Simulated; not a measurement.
The neptunium ion Np⁶⁷⁺ in the configuration [Ar] 3d8 (high spin). Computed with the in-house radial solver: scalar-relativistic Kohn-Sham, r2SCAN, spin-polarised, spherical densities, finite nucleus.

Wanted: the radial spin density.

The curve integrates to 2 unpaired electrons, held by 3d (+2). Its largest value, 16.7 electrons/bohr, lies near r = 0.11 bohr. Regions of the opposite sign are negligible.

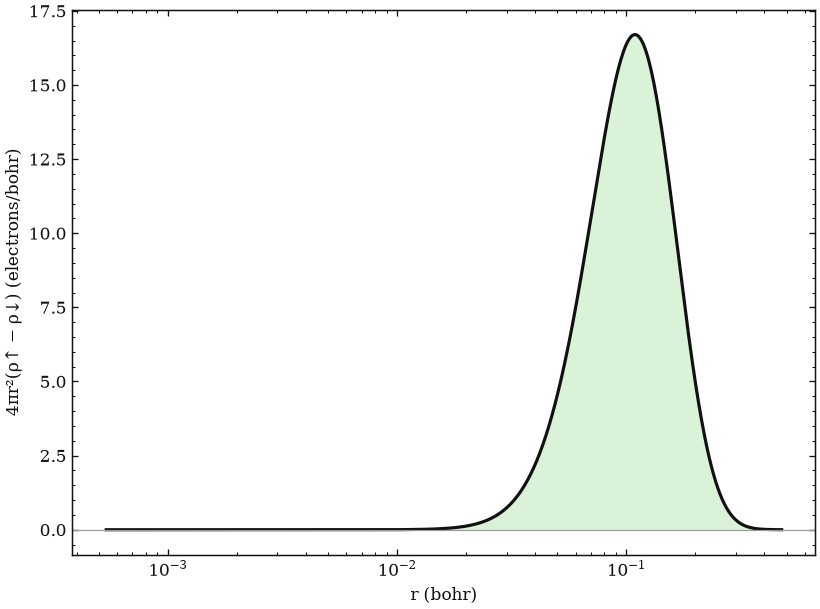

Time and hardware: the run behind this took 0.17 s of wall time on one thread (processor not recorded).
